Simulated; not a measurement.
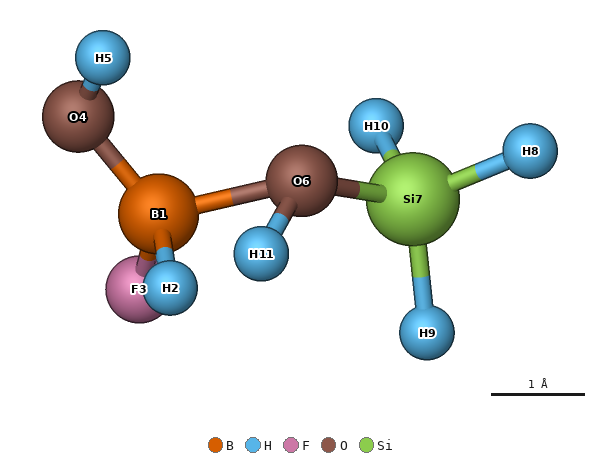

The starting structure (ball-and-stick view, seen at a tilt; atoms are numbered from 1 in the order of the input). Bond lengths as drawn: B–F 1.35 Å, B–H 1.40 Å, B–O 1.37 to 1.59 Å, H–O 0.96 to 1.20 Å, H–Si 1.48 to 1.49 Å and O–Si 1.71 Å.

## Molecular dynamics, with input and output: BSiH$_{6}$O$_{2}$F (part 1 of 3)

- system: BSiH$_{6}$O$_{2}$F
- method: RKS B3LYP/def2-SVP

It belongs to a series of runs on one base structure; here: dynamics from the highest image of the converged band. Figures and captions count atoms from 1; the log counts them from 0 in places.

### What the program printed
```
Engine: dft, aarch64-unknown-linux-gnu
Functional definition: B3LYP
  parameter a0 = 0.2
  parameter ax = 0.72
  parameter ac = 0.81
  exchange = (1 - a0 - ax)*slater_x + ax*b88_x + a0*exact_x
  correlation = (1 - ac)*vwn_rpa_c + ac*lyp_c
1088 factors; integrals over basis functions are off by at most 3.6e-4 eV
mean field evaluation 1: about -15450.6790 eV, gradient 6.4e1 eV
mean field evaluation 2: about -15439.3052 eV, gradient 1.0e2 eV
mean field evaluation 4: about -15457.5660 eV, gradient 5.2e0 eV
mean field evaluation 8: about -15457.6409 eV, gradient 4.8e-2 eV
mean field -15457.64091077 eV, -568.0578259053 hartree, gradient 3.7e-5 eV, S^2 0.000000; 0 other end points of the search recorded, 0 dependent functions left out
the calculation of the forces begins
reference -15457.64117033 eV, -568.0578354442 hartree; 25, 25 occupied and 79, 79 virtual orbitals, 1088 factors
md step     0: t =     0.00 fs  T =   300.0 K  F+E_penalty+E_count = -15457.64091077 eV  E_kin = 0.349002 eV  conserved = -15457.29190877 eV  (25 SCF iters)
these checks for a lower state are left out or cut short: starts, cluster_reference, orbital_swaps, neighbouring_geometries, increment
1088 factors; integrals over basis functions are off by at most 3.7e-4 eV
mean field evaluation 16: about -15457.5987 eV, gradient 1.1e0 eV
mean field -15457.63379214 eV, -568.0575643007 hartree, gradient 2.6e-5 eV, S^2 0.000000; 0 other end points of the search recorded, 0 dependent functions left out
the calculation of the forces begins
reference -15457.63405192 eV, -568.0575738473 hartree; 25, 25 occupied and 79, 79 virtual orbitals, 1088 factors
md step     1: t =     0.50 fs  T =   294.0 K  F+E_penalty+E_count = -15457.63379214 eV  E_kin = 0.341982 eV  conserved = -15457.29181028 eV  (30 SCF iters)
[... from here on the SCF iterations and repeated set-up lines of each step are left out, up to the last step ...]
md step     2: t =     1.00 fs  T =   277.5 K  F+E_penalty+E_count = -15457.61427379 eV  E_kin = 0.322776 eV  conserved = -15457.29149732 eV  (30 SCF iters)
md step     3: t =     1.50 fs  T =   254.6 K  F+E_penalty+E_count = -15457.58728316 eV  E_kin = 0.296190 eV  conserved = -15457.29109333 eV  (31 SCF iters)
md step     4: t =     2.00 fs  T =   230.6 K  F+E_penalty+E_count = -15457.55909953 eV  E_kin = 0.268324 eV  conserved = -15457.29077539 eV  (30 SCF iters)
md step     5: t =     2.50 fs  T =   209.8 K  F+E_penalty+E_count = -15457.53468451 eV  E_kin = 0.244032 eV  conserved = -15457.29065272 eV  (30 SCF iters)
md step     6: t =     3.00 fs  T =   193.7 K  F+E_penalty+E_count = -15457.51602501 eV  E_kin = 0.225330 eV  conserved = -15457.29069526 eV  (30 SCF iters)
md step     7: t =     3.50 fs  T =   182.0 K  F+E_penalty+E_count = -15457.50255829 eV  E_kin = 0.211782 eV  conserved = -15457.29077607 eV  (30 SCF iters)
md step     8: t =     4.00 fs  T =   173.9 K  F+E_penalty+E_count = -15457.49305308 eV  E_kin = 0.202269 eV  conserved = -15457.29078370 eV  (30 SCF iters)
md step     9: t =     4.50 fs  T =   169.0 K  F+E_penalty+E_count = -15457.48732042 eV  E_kin = 0.196629 eV  conserved = -15457.29069136 eV  (31 SCF iters)
md step    10: t =     5.00 fs  T =   168.6 K  F+E_penalty+E_count = -15457.48669100 eV  E_kin = 0.196145 eV  conserved = -15457.29054593 eV  (31 SCF iters)
md step    11: t =     5.50 fs  T =   174.4 K  F+E_penalty+E_count = -15457.49334938 eV  E_kin = 0.202930 eV  conserved = -15457.29041966 eV  (30 SCF iters)
md step    12: t =     6.00 fs  T =   188.1 K  F+E_penalty+E_count = -15457.50922491 eV  E_kin = 0.218854 eV  conserved = -15457.29037100 eV  (31 SCF iters)
md step    13: t =     6.50 fs  T =   210.3 K  F+E_penalty+E_count = -15457.53505798 eV  E_kin = 0.244626 eV  conserved = -15457.29043194 eV  (32 SCF iters)
md step    14: t =     7.00 fs  T =   240.1 K  F+E_penalty+E_count = -15457.56990908 eV  E_kin = 0.279304 eV  conserved = -15457.29060504 eV  (30 SCF iters)
md step    15: t =     7.50 fs  T =   275.3 K  F+E_penalty+E_count = -15457.61115718 eV  E_kin = 0.320289 eV  conserved = -15457.29086832 eV  (30 SCF iters)
md step    16: t =     8.00 fs  T =   312.7 K  F+E_penalty+E_count = -15457.65494977 eV  E_kin = 0.363777 eV  conserved = -15457.29117265 eV  (27 SCF iters)
md step    17: t =     8.50 fs  T =   348.7 K  F+E_penalty+E_count = -15457.69709149 eV  E_kin = 0.405644 eV  conserved = -15457.29144758 eV  (30 SCF iters)
md step    18: t =     9.00 fs  T =   380.5 K  F+E_penalty+E_count = -15457.73425840 eV  E_kin = 0.442646 eV  conserved = -15457.29161249 eV  (29 SCF iters)
md step    19: t =     9.50 fs  T =   407.2 K  F+E_penalty+E_count = -15457.76532804 eV  E_kin = 0.473748 eV  conserved = -15457.29157972 eV  (30 SCF iters)
md step    20: t =    10.00 fs  T =   431.1 K  F+E_penalty+E_count = -15457.79271224 eV  E_kin = 0.501460 eV  conserved = -15457.29125253 eV  (30 SCF iters)
md step    21: t =    10.50 fs  T =   458.1 K  F+E_penalty+E_count = -15457.82350544 eV  E_kin = 0.532897 eV  conserved = -15457.29060878 eV  (30 SCF iters)
md step    22: t =    11.00 fs  T =   498.0 K  F+E_penalty+E_count = -15457.86918514 eV  E_kin = 0.579302 eV  conserved = -15457.28988352 eV  (30 SCF iters)
md step    23: t =    11.50 fs  T =   560.3 K  F+E_penalty+E_count = -15457.94144514 eV  E_kin = 0.651812 eV  conserved = -15457.28963314 eV  (30 SCF iters)
md step    24: t =    12.00 fs  T =   647.9 K  F+E_penalty+E_count = -15458.04396476 eV  E_kin = 0.753692 eV  conserved = -15457.29027313 eV  (30 SCF iters)
md step    25: t =    12.50 fs  T =   752.5 K  F+E_penalty+E_count = -15458.16686577 eV  E_kin = 0.875392 eV  conserved = -15457.29147417 eV  (31 SCF iters)
md step    26: t =    13.00 fs  T =   859.0 K  F+E_penalty+E_count = -15458.29173076 eV  E_kin = 0.999317 eV  conserved = -15457.29241367 eV  (30 SCF iters)
md step    27: t =    13.50 fs  T =   955.0 K  F+E_penalty+E_count = -15458.40363194 eV  E_kin = 1.111042 eV  conserved = -15457.29258977 eV  (30 SCF iters)
md step    28: t =    14.00 fs  T =  1037.3 K  F+E_penalty+E_count = -15458.49890523 eV  E_kin = 1.206790 eV  conserved = -15457.29211559 eV  (30 SCF iters)
md step    29: t =    14.50 fs  T =  1111.1 K  F+E_penalty+E_count = -15458.58402234 eV  E_kin = 1.292615 eV  conserved = -15457.29140770 eV  (30 SCF iters)
md step    30: t =    15.00 fs  T =  1185.1 K  F+E_penalty+E_count = -15458.66950125 eV  E_kin = 1.378647 eV  conserved = -15457.29085390 eV  (30 SCF iters)
md step    31: t =    15.50 fs  T =  1266.3 K  F+E_penalty+E_count = -15458.76382106 eV  E_kin = 1.473128 eV  conserved = -15457.29069284 eV  (29 SCF iters)
md step    32: t =    16.00 fs  T =  1356.8 K  F+E_penalty+E_count = -15458.86949172 eV  E_kin = 1.578471 eV  conserved = -15457.29102089 eV  (29 SCF iters)
md step    33: t =    16.50 fs  T =  1452.4 K  F+E_penalty+E_count = -15458.98146924 eV  E_kin = 1.689671 eV  conserved = -15457.29179793 eV  (29 SCF iters)
md step    34: t =    17.00 fs  T =  1543.1 K  F+E_penalty+E_count = -15459.08791413 eV  E_kin = 1.795103 eV  conserved = -15457.29281067 eV  (30 SCF iters)
md step    35: t =    17.50 fs  T =  1616.3 K  F+E_penalty+E_count = -15459.17387199 eV  E_kin = 1.880266 eV  conserved = -15457.29360578 eV  (26 SCF iters)
md step    36: t =    18.00 fs  T =  1663.3 K  F+E_penalty+E_count = -15459.22857455 eV  E_kin = 1.935015 eV  conserved = -15457.29356001 eV  (30 SCF iters)
md step    37: t =    18.50 fs  T =  1686.7 K  F+E_penalty+E_count = -15459.25461017 eV  E_kin = 1.962233 eV  conserved = -15457.29237668 eV  (29 SCF iters)
md step    38: t =    19.00 fs  T =  1702.3 K  F+E_penalty+E_count = -15459.27118183 eV  E_kin = 1.980352 eV  conserved = -15457.29083023 eV  (29 SCF iters)
md step    39: t =    19.50 fs  T =  1728.8 K  F+E_penalty+E_count = -15459.30162564 eV  E_kin = 2.011153 eV  conserved = -15457.29047305 eV  (29 SCF iters)
md step    40: t =    20.00 fs  T =  1770.3 K  F+E_penalty+E_count = -15459.35119288 eV  E_kin = 2.059430 eV  conserved = -15457.29176316 eV  (29 SCF iters)
md step    41: t =    20.50 fs  T =  1811.5 K  F+E_penalty+E_count = -15459.40076973 eV  E_kin = 2.107389 eV  conserved = -15457.29338051 eV  (30 SCF iters)
md step    42: t =    21.00 fs  T =  1832.2 K  F+E_penalty+E_count = -15459.42547280 eV  E_kin = 2.131504 eV  conserved = -15457.29396908 eV  (30 SCF iters)
md step    43: t =    21.50 fs  T =  1823.6 K  F+E_penalty+E_count = -15459.41490137 eV  E_kin = 2.121520 eV  conserved = -15457.29338127 eV  (30 SCF iters)
md step    44: t =    22.00 fs  T =  1791.8 K  F+E_penalty+E_count = -15459.37671715 eV  E_kin = 2.084507 eV  conserved = -15457.29220999 eV  (30 SCF iters)
md step    45: t =    22.50 fs  T =  1751.3 K  F+E_penalty+E_count = -15459.32837421 eV  E_kin = 2.037306 eV  conserved = -15457.29106834 eV  (30 SCF iters)
md step    46: t =    23.00 fs  T =  1716.8 K  F+E_penalty+E_count = -15459.28755482 eV  E_kin = 1.997227 eV  conserved = -15457.29032738 eV  (30 SCF iters)
md step    47: t =    23.50 fs  T =  1698.4 K  F+E_penalty+E_count = -15459.26593093 eV  E_kin = 1.975783 eV  conserved = -15457.29014824 eV  (30 SCF iters)
md step    48: t =    24.00 fs  T =  1698.3 K  F+E_penalty+E_count = -15459.26625626 eV  E_kin = 1.975689 eV  conserved = -15457.29056756 eV  (30 SCF iters)
md step    49: t =    24.50 fs  T =  1710.9 K  F+E_penalty+E_count = -15459.28185483 eV  E_kin = 1.990383 eV  conserved = -15457.29147155 eV  (30 SCF iters)
md step    50: t =    25.00 fs  T =  1724.7 K  F+E_penalty+E_count = -15459.29885642 eV  E_kin = 2.006378 eV  conserved = -15457.29247795 eV  (30 SCF iters)
md step    51: t =    25.50 fs  T =  1727.4 K  F+E_penalty+E_count = -15459.30253435 eV  E_kin = 2.009599 eV  conserved = -15457.29293492 eV  (29 SCF iters)
md step    52: t =    26.00 fs  T =  1714.9 K  F+E_penalty+E_count = -15459.28727301 eV  E_kin = 1.994983 eV  conserved = -15457.29229043 eV  (29 SCF iters)
md step    53: t =    26.50 fs  T =  1696.1 K  F+E_penalty+E_count = -15459.26404387 eV  E_kin = 1.973176 eV  conserved = -15457.29086766 eV  (27 SCF iters)
md step    54: t =    27.00 fs  T =  1688.5 K  F+E_penalty+E_count = -15459.25440816 eV  E_kin = 1.964348 eV  conserved = -15457.29006056 eV  (29 SCF iters)
md step    55: t =    27.50 fs  T =  1701.4 K  F+E_penalty+E_count = -15459.27012199 eV  E_kin = 1.979303 eV  conserved = -15457.29081892 eV  (30 SCF iters)
md step    56: t =    28.00 fs  T =  1725.6 K  F+E_penalty+E_count = -15459.29984307 eV  E_kin = 2.007480 eV  conserved = -15457.29236324 eV  (30 SCF iters)
md step    57: t =    28.50 fs  T =  1742.0 K  F+E_penalty+E_count = -15459.31986077 eV  E_kin = 2.026508 eV  conserved = -15457.29335277 eV  (29 SCF iters)
md step    58: t =    29.00 fs  T =  1736.7 K  F+E_penalty+E_count = -15459.31368950 eV  E_kin = 2.020352 eV  conserved = -15457.29333701 eV  (29 SCF iters)
md step    59: t =    29.50 fs  T =  1708.3 K  F+E_penalty+E_count = -15459.27994528 eV  E_kin = 1.987299 eV  conserved = -15457.29264586 eV  (29 SCF iters)
md step    60: t =    30.00 fs  T =  1664.6 K  F+E_penalty+E_count = -15459.22827143 eV  E_kin = 1.936517 eV  conserved = -15457.29175479 eV  (29 SCF iters)
md step    61: t =    30.50 fs  T =  1617.0 K  F+E_penalty+E_count = -15459.17210253 eV  E_kin = 1.881095 eV  conserved = -15457.29100722 eV  (29 SCF iters)
md step    62: t =    31.00 fs  T =  1575.1 K  F+E_penalty+E_count = -15459.12297632 eV  E_kin = 1.832362 eV  conserved = -15457.29061424 eV  (29 SCF iters)
md step    63: t =    31.50 fs  T =  1544.0 K  F+E_penalty+E_count = -15459.08692062 eV  E_kin = 1.796230 eV  conserved = -15457.29069048 eV  (29 SCF iters)
md step    64: t =    32.00 fs  T =  1522.7 K  F+E_penalty+E_count = -15459.06263026 eV  E_kin = 1.771409 eV  conserved = -15457.29122140 eV  (29 SCF iters)
md step    65: t =    32.50 fs  T =  1504.3 K  F+E_penalty+E_count = -15459.04194354 eV  E_kin = 1.749969 eV  conserved = -15457.29197479 eV  (29 SCF iters)
md step    66: t =    33.00 fs  T =  1479.7 K  F+E_penalty+E_count = -15459.01387953 eV  E_kin = 1.721449 eV  conserved = -15457.29243027 eV  (29 SCF iters)
md step    67: t =    33.50 fs  T =  1444.8 K  F+E_penalty+E_count = -15458.97280037 eV  E_kin = 1.680808 eV  conserved = -15457.29199193 eV  (30 SCF iters)
md step    68: t =    34.00 fs  T =  1406.4 K  F+E_penalty+E_count = -15458.92676957 eV  E_kin = 1.636082 eV  conserved = -15457.29068803 eV  (30 SCF iters)
md step    69: t =    34.50 fs  T =  1380.8 K  F+E_penalty+E_count = -15458.89594015 eV  E_kin = 1.606300 eV  conserved = -15457.28964053 eV  (30 SCF iters)
md step    70: t =    35.00 fs  T =  1380.4 K  F+E_penalty+E_count = -15458.89588300 eV  E_kin = 1.605928 eV  conserved = -15457.28995537 eV  (30 SCF iters)
md step    71: t =    35.50 fs  T =  1401.9 K  F+E_penalty+E_count = -15458.92212642 eV  E_kin = 1.630940 eV  conserved = -15457.29118671 eV  (30 SCF iters)
md step    72: t =    36.00 fs  T =  1430.5 K  F+E_penalty+E_count = -15458.95618268 eV  E_kin = 1.664128 eV  conserved = -15457.29205422 eV  (26 SCF iters)
md step    73: t =    36.50 fs  T =  1454.2 K  F+E_penalty+E_count = -15458.98380834 eV  E_kin = 1.691744 eV  conserved = -15457.29206474 eV  (29 SCF iters)
md step    74: t =    37.00 fs  T =  1471.4 K  F+E_penalty+E_count = -15459.00330626 eV  E_kin = 1.711730 eV  conserved = -15457.29157578 eV  (29 SCF iters)
md step    75: t =    37.50 fs  T =  1487.3 K  F+E_penalty+E_count = -15459.02124883 eV  E_kin = 1.730206 eV  conserved = -15457.29104332 eV  (29 SCF iters)
md step    76: t =    38.00 fs  T =  1508.6 K  F+E_penalty+E_count = -15459.04565928 eV  E_kin = 1.754966 eV  conserved = -15457.29069308 eV  (29 SCF iters)
md step    77: t =    38.50 fs  T =  1539.9 K  F+E_penalty+E_count = -15459.08206692 eV  E_kin = 1.791457 eV  conserved = -15457.29061019 eV  (29 SCF iters)
md step    78: t =    39.00 fs  T =  1582.5 K  F+E_penalty+E_count = -15459.13178437 eV  E_kin = 1.840930 eV  conserved = -15457.29085436 eV  (29 SCF iters)
md step    79: t =    39.50 fs  T =  1632.8 K  F+E_penalty+E_count = -15459.19092306 eV  E_kin = 1.899478 eV  conserved = -15457.29144526 eV  (29 SCF iters)
md step    80: t =    40.00 fs  T =  1683.2 K  F+E_penalty+E_count = -15459.25034947 eV  E_kin = 1.958101 eV  conserved = -15457.29224801 eV  (29 SCF iters)
md step    81: t =    40.50 fs  T =  1723.8 K  F+E_penalty+E_count = -15459.29820862 eV  E_kin = 2.005352 eV  conserved = -15457.29285688 eV  (29 SCF iters)
md step    82: t =    41.00 fs  T =  1748.2 K  F+E_penalty+E_count = -15459.32640227 eV  E_kin = 2.033699 eV  conserved = -15457.29270333 eV  (29 SCF iters)
md step    83: t =    41.50 fs  T =  1759.7 K  F+E_penalty+E_count = -15459.33873198 eV  E_kin = 2.047090 eV  conserved = -15457.29164171 eV  (30 SCF iters)
md step    84: t =    42.00 fs  T =  1771.8 K  F+E_penalty+E_count = -15459.35184613 eV  E_kin = 2.061252 eV  conserved = -15457.29059440 eV  (30 SCF iters)
md step    85: t =    42.50 fs  T =  1796.8 K  F+E_penalty+E_count = -15459.38112732 eV  E_kin = 2.090296 eV  conserved = -15457.29083116 eV  (30 SCF iters)
md step    86: t =    43.00 fs  T =  1831.6 K  F+E_penalty+E_count = -15459.42293101 eV  E_kin = 2.130723 eV  conserved = -15457.29220757 eV  (30 SCF iters)
md step    87: t =    43.50 fs  T =  1859.7 K  F+E_penalty+E_count = -15459.45671578 eV  E_kin = 2.163423 eV  conserved = -15457.29329246 eV  (30 SCF iters)
```

Cost: the B3LYP/def2-SVP dynamics run behind this (11 atoms in its input) took 5 min of wall time on 2 threads of Arm Neoverse V1, with a peak memory of 0.21 GiB. Command: `dft run input.yaml --threads 2 --pin off --max-ram 3072MiB --backend cpu --events-out ev --progress --plain --runs-dir out`. The host was shared, and the program was a development build.
